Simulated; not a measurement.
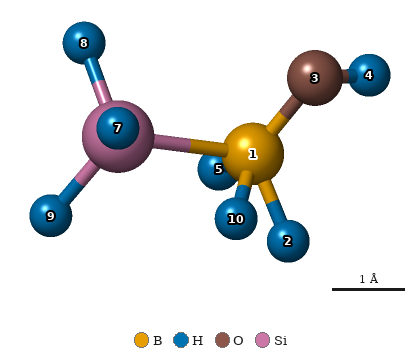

**Figure 1.** The starting structure (ball-and-stick view, seen at a tilt; atoms are numbered from 1 in the order of the input).

## Molecular dynamics of BSiH7O (part 1 of 3)

BSiH7O, computed with RKS PBE-D4/cc-pVDZ.

It belongs to a series of runs on one base structure; here: dynamics from the highest image of the converged band. Figures and captions count atoms from 1; the log counts them from 0 in places.

What the program printed
```
Engine: dft, x86_64-unknown-linux-gnu
Functional definition: PBE
  parameter kappa = 0.804
  parameter beta = 0.06672455060314922
  exchange = pbe_x(kappa = kappa, mu = beta*pi^2/3)
  correlation = pbe_c(beta = beta)
933 factors; their error is unknown
mean field evaluation 1: about -10700.4083 eV, gradient 5.2e1 eV
mean field evaluation 2: about -10678.0795 eV, gradient 1.1e2 eV
mean field evaluation 4: about -10706.1003 eV, gradient 6.8e0 eV
mean field evaluation 8: about -10706.2260 eV, gradient 6.4e-2 eV
mean field evaluation 16: about -10706.1898 eV, gradient 6.1e-5 eV
mean field -10706.18975877 eV, -393.4452167186 hartree, gradient 6.1e-5 eV, S^2 0.000000; 0 other end points of the search recorded, 0 dependent functions left out
the calculation of the forces begins
reference -10706.18979535 eV, -393.4452180630 hartree; 17, 17 occupied and 64, 64 virtual orbitals, 933 factors
md step     0: t =     0.00 fs  T =   300.0 K  F+E_penalty+E_count = -10706.34007272 eV  E_kin = 0.310224 eV  conserved = -10706.02984872 eV  (25 SCF iters)
these checks for a lower state are left out or cut short: starts, cluster_reference, orbital_swaps, neighbouring_geometries, increment
933 factors; their error is unknown
mean field -10706.18495303 eV, -393.4450401109 hartree, gradient 1.7e-5 eV, S^2 0.000000; 0 other end points of the search recorded, 0 dependent functions left out
the calculation of the forces begins
reference -10706.18498964 eV, -393.4450414565 hartree; 17, 17 occupied and 64, 64 virtual orbitals, 933 factors
md step     1: t =     0.50 fs  T =   295.5 K  F+E_penalty+E_count = -10706.33535114 eV  E_kin = 0.305551 eV  conserved = -10706.02980025 eV  (28 SCF iters, 3 dispersion substeps)
[... from here on the SCF iterations and repeated set-up lines of each step are left out, up to the last step ...]
md step     2: t =     1.00 fs  T =   282.7 K  F+E_penalty+E_count = -10706.32200914 eV  E_kin = 0.292331 eV  conserved = -10706.02967858 eV  (28 SCF iters, 3 dispersion substeps)
md step     3: t =     1.50 fs  T =   263.5 K  F+E_penalty+E_count = -10706.30194761 eV  E_kin = 0.272434 eV  conserved = -10706.02951345 eV  (28 SCF iters, 3 dispersion substeps)
md step     4: t =     2.00 fs  T =   240.2 K  F+E_penalty+E_count = -10706.27776131 eV  E_kin = 0.248423 eV  conserved = -10706.02933871 eV  (28 SCF iters, 3 dispersion substeps)
md step     5: t =     2.50 fs  T =   215.7 K  F+E_penalty+E_count = -10706.25219920 eV  E_kin = 0.223014 eV  conserved = -10706.02918498 eV  (28 SCF iters, 3 dispersion substeps)
md step     6: t =     3.00 fs  T =   192.1 K  F+E_penalty+E_count = -10706.22768437 eV  E_kin = 0.198612 eV  conserved = -10706.02907217 eV  (28 SCF iters, 3 dispersion substeps)
md step     7: t =     3.50 fs  T =   171.2 K  F+E_penalty+E_count = -10706.20599489 eV  E_kin = 0.176987 eV  conserved = -10706.02900771 eV  (28 SCF iters, 3 dispersion substeps)
md step     8: t =     4.00 fs  T =   153.9 K  F+E_penalty+E_count = -10706.18814674 eV  E_kin = 0.159160 eV  conserved = -10706.02898648 eV  (28 SCF iters, 3 dispersion substeps)
md step     9: t =     4.50 fs  T =   140.7 K  F+E_penalty+E_count = -10706.17447624 eV  E_kin = 0.145482 eV  conserved = -10706.02899427 eV  (28 SCF iters, 3 dispersion substeps)
md step    10: t =     5.00 fs  T =   131.4 K  F+E_penalty+E_count = -10706.16486408 eV  E_kin = 0.135850 eV  conserved = -10706.02901433 eV  (28 SCF iters, 3 dispersion substeps)
md step    11: t =     5.50 fs  T =   125.7 K  F+E_penalty+E_count = -10706.15899452 eV  E_kin = 0.129959 eV  conserved = -10706.02903590 eV  (28 SCF iters, 3 dispersion substeps)
md step    12: t =     6.00 fs  T =   123.3 K  F+E_penalty+E_count = -10706.15652194 eV  E_kin = 0.127462 eV  conserved = -10706.02905947 eV  (29 SCF iters, 3 dispersion substeps)
md step    13: t =     6.50 fs  T =   123.7 K  F+E_penalty+E_count = -10706.15706234 eV  E_kin = 0.127967 eV  conserved = -10706.02909577 eV  (29 SCF iters, 3 dispersion substeps)
md step    14: t =     7.00 fs  T =   126.6 K  F+E_penalty+E_count = -10706.16003473 eV  E_kin = 0.130879 eV  conserved = -10706.02915543 eV  (28 SCF iters, 3 dispersion substeps)
md step    15: t =     7.50 fs  T =   130.8 K  F+E_penalty+E_count = -10706.16450517 eV  E_kin = 0.135268 eV  conserved = -10706.02923710 eV  (28 SCF iters, 3 dispersion substeps)
md step    16: t =     8.00 fs  T =   135.3 K  F+E_penalty+E_count = -10706.16921965 eV  E_kin = 0.139899 eV  conserved = -10706.02932101 eV  (28 SCF iters, 3 dispersion substeps)
md step    17: t =     8.50 fs  T =   138.8 K  F+E_penalty+E_count = -10706.17291257 eV  E_kin = 0.143537 eV  conserved = -10706.02937542 eV  (27 SCF iters, 3 dispersion substeps)
md step    18: t =     9.00 fs  T =   140.6 K  F+E_penalty+E_count = -10706.17479151 eV  E_kin = 0.145419 eV  conserved = -10706.02937229 eV  (28 SCF iters, 3 dispersion substeps)
md step    19: t =     9.50 fs  T =   140.9 K  F+E_penalty+E_count = -10706.17496626 eV  E_kin = 0.145665 eV  conserved = -10706.02930125 eV  (28 SCF iters, 3 dispersion substeps)
md step    20: t =    10.00 fs  T =   140.6 K  F+E_penalty+E_count = -10706.17460410 eV  E_kin = 0.145428 eV  conserved = -10706.02917568 eV  (27 SCF iters, 3 dispersion substeps)
md step    21: t =    10.50 fs  T =   141.9 K  F+E_penalty+E_count = -10706.17571736 eV  E_kin = 0.146688 eV  conserved = -10706.02902908 eV  (28 SCF iters, 3 dispersion substeps)
md step    22: t =    11.00 fs  T =   146.7 K  F+E_penalty+E_count = -10706.18063893 eV  E_kin = 0.151735 eV  conserved = -10706.02890392 eV  (28 SCF iters, 3 dispersion substeps)
md step    23: t =    11.50 fs  T =   157.2 K  F+E_penalty+E_count = -10706.19135041 eV  E_kin = 0.162510 eV  conserved = -10706.02884033 eV  (28 SCF iters, 3 dispersion substeps)
md step    24: t =    12.00 fs  T =   174.1 K  F+E_penalty+E_count = -10706.20885907 eV  E_kin = 0.179996 eV  conserved = -10706.02886266 eV  (28 SCF iters, 3 dispersion substeps)
md step    25: t =    12.50 fs  T =   197.1 K  F+E_penalty+E_count = -10706.23281376 eV  E_kin = 0.203841 eV  conserved = -10706.02897309 eV  (28 SCF iters, 3 dispersion substeps)
md step    26: t =    13.00 fs  T =   224.7 K  F+E_penalty+E_count = -10706.26147495 eV  E_kin = 0.232326 eV  conserved = -10706.02914939 eV  (28 SCF iters, 3 dispersion substeps)
md step    27: t =    13.50 fs  T =   254.1 K  F+E_penalty+E_count = -10706.29206228 eV  E_kin = 0.262711 eV  conserved = -10706.02935155 eV  (28 SCF iters, 3 dispersion substeps)
md step    28: t =    14.00 fs  T =   282.2 K  F+E_penalty+E_count = -10706.32138190 eV  E_kin = 0.291849 eV  conserved = -10706.02953295 eV  (28 SCF iters, 3 dispersion substeps)
md step    29: t =    14.50 fs  T =   306.4 K  F+E_penalty+E_count = -10706.34654642 eV  E_kin = 0.316889 eV  conserved = -10706.02965698 eV  (28 SCF iters, 3 dispersion substeps)
md step    30: t =    15.00 fs  T =   324.8 K  F+E_penalty+E_count = -10706.36555192 eV  E_kin = 0.335845 eV  conserved = -10706.02970713 eV  (28 SCF iters, 3 dispersion substeps)
md step    31: t =    15.50 fs  T =   336.4 K  F+E_penalty+E_count = -10706.37754093 eV  E_kin = 0.347850 eV  conserved = -10706.02969061 eV  (28 SCF iters, 3 dispersion substeps)
md step    32: t =    16.00 fs  T =   341.4 K  F+E_penalty+E_count = -10706.38270781 eV  E_kin = 0.353078 eV  conserved = -10706.02962965 eV  (28 SCF iters, 3 dispersion substeps)
md step    33: t =    16.50 fs  T =   340.8 K  F+E_penalty+E_count = -10706.38197572 eV  E_kin = 0.352428 eV  conserved = -10706.02954730 eV  (29 SCF iters, 3 dispersion substeps)
md step    34: t =    17.00 fs  T =   335.8 K  F+E_penalty+E_count = -10706.37666331 eV  E_kin = 0.347206 eV  conserved = -10706.02945685 eV  (28 SCF iters, 3 dispersion substeps)
md step    35: t =    17.50 fs  T =   327.8 K  F+E_penalty+E_count = -10706.36829766 eV  E_kin = 0.338937 eV  conserved = -10706.02936095 eV  (28 SCF iters, 3 dispersion substeps)
md step    36: t =    18.00 fs  T =   318.4 K  F+E_penalty+E_count = -10706.35850417 eV  E_kin = 0.329242 eV  conserved = -10706.02926264 eV  (28 SCF iters, 3 dispersion substeps)
md step    37: t =    18.50 fs  T =   309.0 K  F+E_penalty+E_count = -10706.34874643 eV  E_kin = 0.319578 eV  conserved = -10706.02916817 eV  (26 SCF iters, 3 dispersion substeps)
md step    38: t =    19.00 fs  T =   301.0 K  F+E_penalty+E_count = -10706.34029683 eV  E_kin = 0.311209 eV  conserved = -10706.02908751 eV  (28 SCF iters, 3 dispersion substeps)
md step    39: t =    19.50 fs  T =   295.4 K  F+E_penalty+E_count = -10706.33446029 eV  E_kin = 0.305420 eV  conserved = -10706.02904016 eV  (28 SCF iters, 3 dispersion substeps)
md step    40: t =    20.00 fs  T =   293.2 K  F+E_penalty+E_count = -10706.33218298 eV  E_kin = 0.303145 eV  conserved = -10706.02903820 eV  (28 SCF iters, 3 dispersion substeps)
md step    41: t =    20.50 fs  T =   294.6 K  F+E_penalty+E_count = -10706.33367742 eV  E_kin = 0.304600 eV  conserved = -10706.02907768 eV  (28 SCF iters, 3 dispersion substeps)
md step    42: t =    21.00 fs  T =   299.1 K  F+E_penalty+E_count = -10706.33847079 eV  E_kin = 0.309330 eV  conserved = -10706.02914099 eV  (28 SCF iters, 3 dispersion substeps)
md step    43: t =    21.50 fs  T =   306.1 K  F+E_penalty+E_count = -10706.34569296 eV  E_kin = 0.316487 eV  conserved = -10706.02920573 eV  (28 SCF iters, 3 dispersion substeps)
md step    44: t =    22.00 fs  T =   314.4 K  F+E_penalty+E_count = -10706.35442186 eV  E_kin = 0.325165 eV  conserved = -10706.02925700 eV  (28 SCF iters, 3 dispersion substeps)
md step    45: t =    22.50 fs  T =   323.6 K  F+E_penalty+E_count = -10706.36390540 eV  E_kin = 0.334610 eV  conserved = -10706.02929576 eV  (28 SCF iters, 3 dispersion substeps)
md step    46: t =    23.00 fs  T =   332.9 K  F+E_penalty+E_count = -10706.37355132 eV  E_kin = 0.344217 eV  conserved = -10706.02933399 eV  (28 SCF iters, 3 dispersion substeps)
md step    47: t =    23.50 fs  T =   341.7 K  F+E_penalty+E_count = -10706.38276319 eV  E_kin = 0.353384 eV  conserved = -10706.02937894 eV  (29 SCF iters, 3 dispersion substeps)
md step    48: t =    24.00 fs  T =   349.5 K  F+E_penalty+E_count = -10706.39085030 eV  E_kin = 0.361429 eV  conserved = -10706.02942104 eV  (29 SCF iters, 3 dispersion substeps)
md step    49: t =    24.50 fs  T =   355.6 K  F+E_penalty+E_count = -10706.39718023 eV  E_kin = 0.367742 eV  conserved = -10706.02943840 eV  (29 SCF iters, 3 dispersion substeps)
md step    50: t =    25.00 fs  T =   359.8 K  F+E_penalty+E_count = -10706.40150870 eV  E_kin = 0.372096 eV  conserved = -10706.02941234 eV  (28 SCF iters, 3 dispersion substeps)
md step    51: t =    25.50 fs  T =   362.6 K  F+E_penalty+E_count = -10706.40425941 eV  E_kin = 0.374921 eV  conserved = -10706.02933885 eV  (28 SCF iters, 3 dispersion substeps)
md step    52: t =    26.00 fs  T =   364.9 K  F+E_penalty+E_count = -10706.40657776 eV  E_kin = 0.377349 eV  conserved = -10706.02922883 eV  (27 SCF iters, 3 dispersion substeps)
md step    53: t =    26.50 fs  T =   368.5 K  F+E_penalty+E_count = -10706.41014810 eV  E_kin = 0.381045 eV  conserved = -10706.02910328 eV  (28 SCF iters, 3 dispersion substeps)
md step    54: t =    27.00 fs  T =   375.1 K  F+E_penalty+E_count = -10706.41686871 eV  E_kin = 0.387878 eV  conserved = -10706.02899058 eV  (29 SCF iters, 3 dispersion substeps)
md step    55: t =    27.50 fs  T =   386.4 K  F+E_penalty+E_count = -10706.42845323 eV  E_kin = 0.399530 eV  conserved = -10706.02892299 eV  (28 SCF iters, 3 dispersion substeps)
md step    56: t =    28.00 fs  T =   403.3 K  F+E_penalty+E_count = -10706.44596944 eV  E_kin = 0.417039 eV  conserved = -10706.02893082 eV  (25 SCF iters, 3 dispersion substeps)
md step    57: t =    28.50 fs  T =   425.8 K  F+E_penalty+E_count = -10706.46936576 eV  E_kin = 0.440336 eV  conserved = -10706.02902976 eV  (28 SCF iters, 3 dispersion substeps)
md step    58: t =    29.00 fs  T =   452.6 K  F+E_penalty+E_count = -10706.49719131 eV  E_kin = 0.467988 eV  conserved = -10706.02920374 eV  (28 SCF iters, 3 dispersion substeps)
md step    59: t =    29.50 fs  T =   481.0 K  F+E_penalty+E_count = -10706.52680609 eV  E_kin = 0.497406 eV  conserved = -10706.02939994 eV  (28 SCF iters, 3 dispersion substeps)
md step    60: t =    30.00 fs  T =   508.3 K  F+E_penalty+E_count = -10706.55518787 eV  E_kin = 0.525640 eV  conserved = -10706.02954812 eV  (27 SCF iters, 3 dispersion substeps)
md step    61: t =    30.50 fs  T =   532.3 K  F+E_penalty+E_count = -10706.58001945 eV  E_kin = 0.550420 eV  conserved = -10706.02959988 eV  (27 SCF iters, 3 dispersion substeps)
md step    62: t =    31.00 fs  T =   552.0 K  F+E_penalty+E_count = -10706.60041844 eV  E_kin = 0.570853 eV  conserved = -10706.02956549 eV  (27 SCF iters, 3 dispersion substeps)
md step    63: t =    31.50 fs  T =   567.9 K  F+E_penalty+E_count = -10706.61677676 eV  E_kin = 0.587267 eV  conserved = -10706.02950982 eV  (27 SCF iters, 3 dispersion substeps)
md step    64: t =    32.00 fs  T =   580.5 K  F+E_penalty+E_count = -10706.62981253 eV  E_kin = 0.600318 eV  conserved = -10706.02949497 eV  (27 SCF iters, 3 dispersion substeps)
md step    65: t =    32.50 fs  T =   590.1 K  F+E_penalty+E_count = -10706.63967957 eV  E_kin = 0.610159 eV  conserved = -10706.02952045 eV  (27 SCF iters, 3 dispersion substeps)
md step    66: t =    33.00 fs  T =   596.1 K  F+E_penalty+E_count = -10706.64598720 eV  E_kin = 0.616460 eV  conserved = -10706.02952684 eV  (27 SCF iters, 3 dispersion substeps)
md step    67: t =    33.50 fs  T =   598.8 K  F+E_penalty+E_count = -10706.64867056 eV  E_kin = 0.619212 eV  conserved = -10706.02945859 eV  (27 SCF iters, 3 dispersion substeps)
md step    68: t =    34.00 fs  T =   599.1 K  F+E_penalty+E_count = -10706.64880992 eV  E_kin = 0.619494 eV  conserved = -10706.02931559 eV  (27 SCF iters, 3 dispersion substeps)
md step    69: t =    34.50 fs  T =   599.1 K  F+E_penalty+E_count = -10706.64863962 eV  E_kin = 0.619492 eV  conserved = -10706.02914810 eV  (27 SCF iters, 3 dispersion substeps)
md step    70: t =    35.00 fs  T =   601.3 K  F+E_penalty+E_count = -10706.65078311 eV  E_kin = 0.621765 eV  conserved = -10706.02901811 eV  (27 SCF iters, 3 dispersion substeps)
md step    71: t =    35.50 fs  T =   607.6 K  F+E_penalty+E_count = -10706.65728536 eV  E_kin = 0.628318 eV  conserved = -10706.02896779 eV  (27 SCF iters, 3 dispersion substeps)
md step    72: t =    36.00 fs  T =   618.9 K  F+E_penalty+E_count = -10706.66895092 eV  E_kin = 0.639941 eV  conserved = -10706.02900967 eV  (27 SCF iters, 3 dispersion substeps)
md step    73: t =    36.50 fs  T =   634.4 K  F+E_penalty+E_count = -10706.68514387 eV  E_kin = 0.656013 eV  conserved = -10706.02913058 eV  (27 SCF iters, 3 dispersion substeps)
md step    74: t =    37.00 fs  T =   652.5 K  F+E_penalty+E_count = -10706.70398882 eV  E_kin = 0.674696 eV  conserved = -10706.02929281 eV  (27 SCF iters, 3 dispersion substeps)
md step    75: t =    37.50 fs  T =   670.7 K  F+E_penalty+E_count = -10706.72295115 eV  E_kin = 0.693513 eV  conserved = -10706.02943818 eV  (25 SCF iters, 3 dispersion substeps)
md step    76: t =    38.00 fs  T =   686.8 K  F+E_penalty+E_count = -10706.73974932 eV  E_kin = 0.710243 eV  conserved = -10706.02950612 eV  (27 SCF iters, 3 dispersion substeps)
md step    77: t =    38.50 fs  T =   700.0 K  F+E_penalty+E_count = -10706.75328840 eV  E_kin = 0.723816 eV  conserved = -10706.02947271 eV  (28 SCF iters, 3 dispersion substeps)
md step    78: t =    39.00 fs  T =   710.4 K  F+E_penalty+E_count = -10706.76400874 eV  E_kin = 0.734626 eV  conserved = -10706.02938242 eV  (27 SCF iters, 3 dispersion substeps)
md step    79: t =    39.50 fs  T =   719.4 K  F+E_penalty+E_count = -10706.77319898 eV  E_kin = 0.743869 eV  conserved = -10706.02933016 eV  (27 SCF iters, 3 dispersion substeps)
md step    80: t =    40.00 fs  T =   727.4 K  F+E_penalty+E_count = -10706.78160280 eV  E_kin = 0.752223 eV  conserved = -10706.02938008 eV  (27 SCF iters, 3 dispersion substeps)
md step    81: t =    40.50 fs  T =   734.0 K  F+E_penalty+E_count = -10706.78849527 eV  E_kin = 0.758997 eV  conserved = -10706.02949800 eV  (27 SCF iters, 3 dispersion substeps)
md step    82: t =    41.00 fs  T =   737.5 K  F+E_penalty+E_count = -10706.79219229 eV  E_kin = 0.762617 eV  conserved = -10706.02957565 eV  (27 SCF iters, 3 dispersion substeps)
md step    83: t =    41.50 fs  T =   737.0 K  F+E_penalty+E_count = -10706.79164147 eV  E_kin = 0.762117 eV  conserved = -10706.02952414 eV  (27 SCF iters, 3 dispersion substeps)
md step    84: t =    42.00 fs  T =   733.4 K  F+E_penalty+E_count = -10706.78773679 eV  E_kin = 0.758394 eV  conserved = -10706.02934289 eV  (28 SCF iters, 3 dispersion substeps)
md step    85: t =    42.50 fs  T =   729.4 K  F+E_penalty+E_count = -10706.78333484 eV  E_kin = 0.754223 eV  conserved = -10706.02911155 eV  (28 SCF iters, 3 dispersion substeps)
md step    86: t =    43.00 fs  T =   728.3 K  F+E_penalty+E_count = -10706.78204926 eV  E_kin = 0.753115 eV  conserved = -10706.02893475 eV  (28 SCF iters, 3 dispersion substeps)
md step    87: t =    43.50 fs  T =   732.8 K  F+E_penalty+E_count = -10706.78663839 eV  E_kin = 0.757748 eV  conserved = -10706.02889015 eV  (28 SCF iters, 3 dispersion substeps)
md step    88: t =    44.00 fs  T =   743.5 K  F+E_penalty+E_count = -10706.79780910 eV  E_kin = 0.768808 eV  conserved = -10706.02900065 eV  (28 SCF iters, 3 dispersion substeps)
md step    89: t =    44.50 fs  T =   758.8 K  F+E_penalty+E_count = -10706.81386273 eV  E_kin = 0.784631 eV  conserved = -10706.02923158 eV  (28 SCF iters, 3 dispersion substeps)
md step    90: t =    45.00 fs  T =   775.3 K  F+E_penalty+E_count = -10706.83122460 eV  E_kin = 0.801722 eV  conserved = -10706.02950247 eV  (28 SCF iters, 3 dispersion substeps)
md step    91: t =    45.50 fs  T =   789.1 K  F+E_penalty+E_count = -10706.84568633 eV  E_kin = 0.815975 eV  conserved = -10706.02971169 eV  (28 SCF iters, 3 dispersion substeps)
md step    92: t =    46.00 fs  T =   797.0 K  F+E_penalty+E_count = -10706.85397949 eV  E_kin = 0.824201 eV  conserved = -10706.02977832 eV  (28 SCF iters, 3 dispersion substeps)
md step    93: t =    46.50 fs  T =   798.1 K  F+E_penalty+E_count = -10706.85501896 eV  E_kin = 0.825329 eV  conserved = -10706.02968992 eV  (28 SCF iters, 3 dispersion substeps)
```

Run time: the PBE-D4/cc-pVDZ dynamics run behind this (10 atoms in its input) took 2.4 min of wall time on one thread of AMD EPYC 9R45 (Zen 5), with a peak memory of 0.13 GiB. Command: `dft run input.yaml --threads 1 --pin off --max-ram 2048MiB --backend cpu --events-out ev --progress --plain --runs-dir out`. The host was shared with other jobs. The program was a development build.
